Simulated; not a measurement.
**Run report: LaCu₂, single-point calculation**

LaCu₂ (P6/mmm, 3 atoms in the cell), computed with DFT PBE, scalar-relativistic, plane waves, PAW, no spin polarisation.

The structure was built on a prototype by a generator; it need not be a known phase.

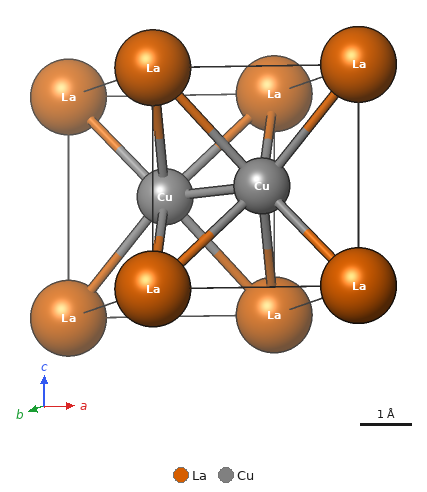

*The structure as given in the input (ball-and-stick view of the cell of the calculation, seen at an oblique angle). An atom can appear more than once, as a periodic image.*

Near neighbours in the periodic cell (some may lie outside the picture): La has 12 Cu at 3.22 Å; Cu has 3 Cu at 2.35 Å and 6 La at 3.22 Å.

**Input**
```yaml
crystal:
  lattice:
    - [4.06303572, 0.0, 0.0]
    - [-2.03151786, 3.51869215, 0.0]
    - [0.0, 0.0, 4.39930094]
  atoms:
    - { symbol: La, position: [0.0, 0.0, 0.0] }
    - { symbol: Cu, position: [0.3333333333, 0.6666666667, 0.5] }
    - { symbol: Cu, position: [0.6666666667, 0.3333333333, 0.5] }
basis:
  ecutwfc: 420
kpoints:
  mp_grid: { grid: [6, 6, 4] }
hamiltonian:
  xc: pbe
scf:
  occupations: { method: gaussian, width: 0.1 }
output:
  forces: true
  stress: true
  eigenvalues: true
```

Launched with:
```bash
dft run input.yaml --threads 8 --pin off --max-ram 14336MiB --backend cpu --events-out ev --progress --plain --runs-dir out
```

**The program's output**
```
Engine: dft, x86_64-unknown-linux-gnu
Pseudopotentials: kind: paw
Pseudopotential: La, paw, valence charge 11, recommended cutoff 420 eV (normal), La.paw
Pseudopotential: Cu, paw, valence charge 19, recommended cutoff 420 eV (normal), Cu.paw
Functional definition: PBE
  parameter kappa = 0.804
  parameter beta = 0.06672455060314922
  exchange = pbe_x(kappa = kappa, mu = beta*pi^2/3)
  correlation = pbe_c(beta = beta)
Crystal: 3 atoms, lattice volume = 62.895 Å³
Basis set: ecut = 420 eV, 1215 PW (Γ), exchange–correlation on 60×60×60 points (8 copies of the dense FFT grid, shifted against one another)
Bands: 30, of which v1, the nominal top of the filled ones, is band 25 counted from 1 (24 counted from 0)
Symmetry: 24 space group operations
Space group: P6/mmm (ITA 191), of the structure as read, at distance tolerance 4.0e-5 Å
k-points: 21 of 144
Non-local potential: La, projectors of the file, l = 0: 3, l = 1: 2, l = 2: 2, l = 3: 3
Non-local potential: Cu, projectors of the file, l = 0: 3, l = 1: 2, l = 2: 3, l = 3: 1
PAW form: soft (Blöchl's): semilocal exchange-correlation on the pseudo side does not see the compensation charge
PAW one-centre angular grid: La, 590 points (default); XC on 64 Gauss nodes
PAW one-centre angular grid: Cu, 590 points (default); XC on 64 Gauss nodes
Initial density: superposition of atomic densities (neutral atoms: chi_scale 0, normalization atom), corrected by the library's trained network
Initial wavefunctions: pseudopotential atomic-orbital guess
Functional: x = pbe(κ = 0.804, μ = 0.2195149727645171), c = pbe(β = 0.06672455060314922)
SCF iter   1: F=—  HF=-19500.881954 eV  |F-HF|=—  |Δ(HF+E_count)|=         —  Δρ=3.92e-3  dr2=7.68e-3  ethr=1.77e-3  ⟨swp⟩=4.2  Hψ=2312  notcnv=0
preconditioner: auto → Resta (q_TF=auto, 2.617 Å⁻¹)  ε∞=15.3  [insulator: Δε(μ)=0.147 eV  Ē_g=6.882 eV  σ=0.100 eV  W_gap=0.55  n_scr=20 (ndim 8)  ℏωp=26.1 eV  f_vac=0.000  D(μ)=1.68/eV (n_scr^D=8)  ε∞_Penn≈15.3]
SCF iter   2: F=—  HF=-19500.880032 eV  |F-HF|=—  |Δ(HF+E_count)|=   1.92e-3  Δρ=1.21e-3  dr2=1.56e-3  ethr=1.57e-5  ⟨swp⟩=2.7  Hψ=1265  notcnv=0
SCF iter   3: F=—  HF=-19500.879693 eV  |F-HF|=—  |Δ(HF+E_count)|=   3.39e-4  Δρ=9.41e-4  dr2=7.04e-4  ethr=3.18e-6  ⟨swp⟩=2.6  Hψ=1054  notcnv=0
SCF iter   4: F=—  HF=-19500.879527 eV  |F-HF|=—  |Δ(HF+E_count)|=   1.66e-4  Δρ=2.82e-4  dr2=4.28e-5  ethr=1.44e-6  ⟨swp⟩=2.0  Hψ=873  notcnv=0  defer=4
SCF iter   5: F=—  HF=-19500.879517 eV  |F-HF|=—  |Δ(HF+E_count)|=   1.01e-5  Δρ=4.33e-5  dr2=2.82e-6  ethr=8.73e-8  ⟨swp⟩=2.8  Hψ=1067  notcnv=0  defer=4
SCF iter   6: F=—  HF=-19500.879517 eV  |F-HF|=—  |Δ(HF+E_count)|=   2.16e-7  Δρ=1.71e-5  dr2=1.62e-7  ethr=5.75e-9  ⟨swp⟩=2.0  Hψ=927  notcnv=0  defer=4
SCF iter   7: F=-19500.879517 eV  HF=-19500.879517 eV  |F-HF|=1.40e-8  |Δ(HF+E_count)|=   5.76e-8  Δρ=5.15e-6  dr2=1.69e-8  ethr=2.04e-10  ⟨swp⟩=8.5  Hψ=2844  notcnv=0
SCF 1 converged in 7 iterations: F = -19500.879517 eV  dr2 = 1.69e-8
  greatest PAW one-centre occupation: 1.000 electrons in one spin orbital (limit 2), on the Cu atom at site 2 (counted from 0), in its partial waves of l = 0
```

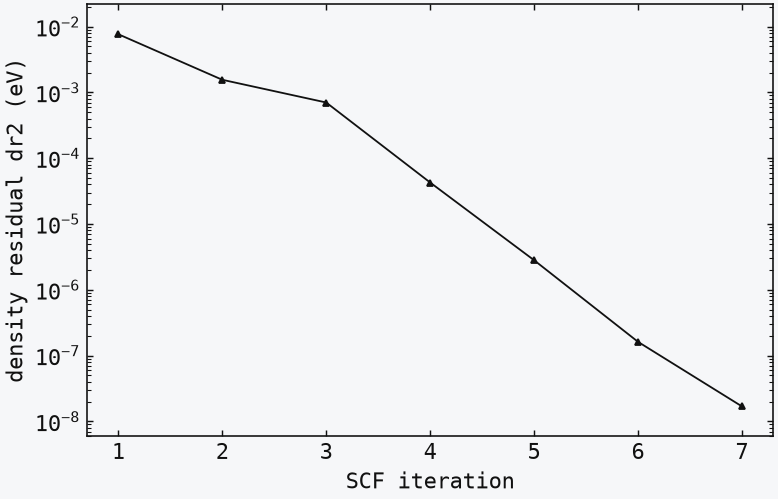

*Convergence of the self-consistent field: density residual dr2 against the SCF iteration.*

The residual falls at every step.

```
SCF converged after 7 iterations
Free energy (F): -19500.879517 eV
Harris-Foulkes:  -19500.879517 eV  (|F-HF|=1.40e-8)
Internal energy: -19500.870526 eV  (E = F + TS)
E sigma→0 (E₀):  -19500.875021 eV
Entropy (-TS):   -0.008991 eV (-2.997 meV/atom)
Fermi energy:    12.930292 eV
--- Per-component energies (eV) ---
  E_band       = -904.485176
  E_kinetic    = 792.055096
  E_local      = -11449.054193  (includes V_loc(G=0)·N_el)
  E_nonlocal   = 869.350065
  E_hartree    = 5110.332545
  E_xc         = -318.096366
  E_vxc        = -378.129087  (∫ρ·V_xc dr)
  E_paw        = -8737.819941  (= ΣΔE_a)
  E_vpaw       = -959.383313  (= ΣTr[D̂ρ^β])
  E_aug_tail   = 0.000561  (compensation charges beyond the density's cutoff)
  E_ewald      = -5767.638292
  E_smearing   = -0.008991  (= −TS)
  E_closure    = 0.000000  (closes the sum)
  Σ components = -19500.879517   (vs F -19500.879517, Δ=0.00e0)
--- Forces (eV/Å), atoms counted from 1 ---
  atom   1  La    -0.00000000     0.00000000     0.00000000
  atom   2  Cu    -0.00000000     0.00000000    -0.00000000
  atom   3  Cu     0.00000000    -0.00000000     0.00000000
  max |Σ_I F_I| component: 3.16e-30 eV/Å
--- Stress (GPa, compression-positive) ---
        6.340040      -0.000000      -0.000000
       -0.000000       6.340040       0.000000
       -0.000000       0.000000      -5.280868
  P = ⅓ Tr σ = 2.4664 GPa (24.664 kbar)
--- Band table (eV; the first three rows and the last of 21) ---
  k-point 0: bands = ["-100.0205", "-99.9981", "-57.4143", "-57.4143", "-57.4075", "-57.3870", "-57.3152", "-57.3152", "-20.0058", "-3.6467", "-3.4678", "-3.4678", "6.1908", "8.8505", "9.3936", "9.3936", "9.5346", "9.5346", "9.6924", "9.6924", "10.1766", "10.2216", "10.2216", "13.1167", "13.6605", "13.6605", "13.9143", "14.3138", "14.7529", "14.7529"]
  k-point 1: bands = ["-100.0205", "-99.9981", "-57.4143", "-57.4143", "-57.4075", "-57.3871", "-57.3152", "-57.3152", "-20.0001", "-3.7876", "-3.4591", "-3.4591", "6.8410", "9.0344", "9.2996", "9.2996", "9.5597", "9.5597", "9.5727", "9.5727", "10.2568", "10.3030", "10.3030", "11.8391", "14.0198", "14.0198", "14.2619", "14.2832", "14.7764", "14.7764"]
  k-point 2: bands = ["-100.0205", "-99.9981", "-57.4143", "-57.4143", "-57.4075", "-57.3871", "-57.3152", "-57.3152", "-19.9943", "-3.9214", "-3.4504", "-3.4504", "7.6941", "9.2238", "9.2238", "9.4732", "9.4732", "9.5713", "9.5713", "9.7754", "9.9523", "10.3409", "10.3638", "10.3638", "14.2056", "14.4019", "14.4019", "14.5903", "14.8456", "14.8456"]
  k-point 20: bands = ["-100.0093", "-100.0093", "-57.4245", "-57.3973", "-57.3973", "-57.3649", "-57.3649", "-57.3051", "-19.9374", "-3.8444", "-3.8444", "-3.7471", "8.7380", "8.7380", "8.7810", "9.0574", "9.7754", "9.7754", "9.8331", "9.8331", "10.5454", "10.5649", "10.5649", "11.0905", "13.0486", "13.0486", "13.5235", "14.4849", "14.7827", "14.7841"]
```

**Key numbers**

- outcome: converged
- space group (tolerance 0.01 Å): P6/mmm (191)
- electrons treated: 49
- free energy: −19500.8795 eV
- Fermi energy: 12.930 eV
- gap on the k-point mesh: none (metallic)
- pressure: 2.47 GPa
- largest force (length of the vector): under 0.001 eV/Å
- hardware: 8 threads of Intel Xeon (Sapphire Rapids), 32 GiB of memory available, shared host
- peak memory: 0.5 GiB

Cost: the PBE single point behind this (3 atoms in its input) took 0.43 s of wall time on 8 threads of Intel Xeon Platinum 8488C (Sapphire Rapids). The machine was shared, so the time is rough. The program was a development build.
